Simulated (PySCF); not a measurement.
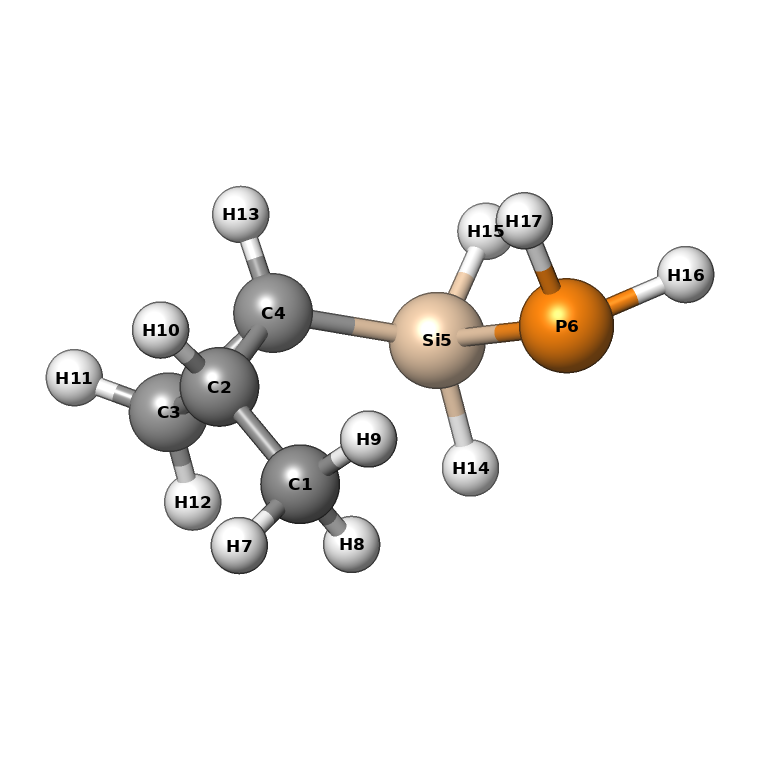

Charge +1, doublet. Computed geometry: GFN2-xTB optimisation. No frequency run is at hand to confirm it as a minimum. Computed with UKS B3LYP, pcH-1 on C H P Si, non-relativistic (PySCF 2.14.0). Fermi-contact and spin-dipolar terms alone, no spin-orbit part.

Which nucleus has the largest dipolar (anisotropic) hyperfine coupling?

31P at P6: principal values −278.6, −265.3, 543.9 MHz.

List the isotropic and dipolar parts for the nuclei with the largest dipolar parts, one of each equivalent set.

```
atom  isotope  a_iso (MHz)     dipolar part (MHz)
  P6      31P        687.5  −278.6, −265.3, 543.9
 Si5     29Si         16.5       −18.2, 7.4, 10.8
 H16       1H         −2.1       −13.6, 0.7, 12.9
 H17       1H         −5.6       −13.3, 0.7, 12.6
  C4      13C          6.5       −6.0, −5.4, 11.5
  C2      13C          1.6        −4.3, −3.8, 8.0
  C1      13C          5.2        −2.9, −2.7, 5.6
  H9       1H         26.2        −5.2, −0.2, 5.4
```

The geometry is semi-empirical. Around P, Si such bond lengths and angles can be off by a tenth of an ångström or more and by several degrees, and values that hang on the shape move with them.

Cost: the PySCF run behind this (17 atoms in its input) needed 85 s of wall time on one thread of Arm Neoverse V1, with a peak memory of 0.97 GiB. The host was shared, so the time is rough.
